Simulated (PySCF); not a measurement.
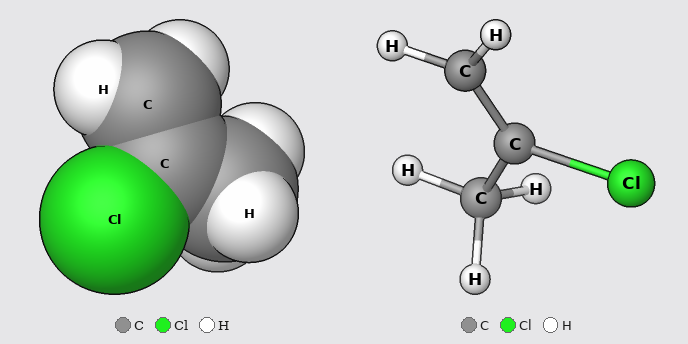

Source: calculation with PySCF.

The same structure drawn twice, from different directions.

Describe the molecule.

It has 9 atoms: 3 carbon, 5 hydrogen and 1 chlorine (C₃H₅Cl). SMILES: `C=C(C)Cl`. It has no ring. Among its groups: alkene, C–Cl bond. This geometry has Cs symmetry. Coordination: 2 C trigonal planar; 1 C tetrahedral.

The PBE0-D3(BJ)/def2-SVP geometry optimisation behind this (9 atoms in its input) needed 5.2 s on one thread (processor not recorded).
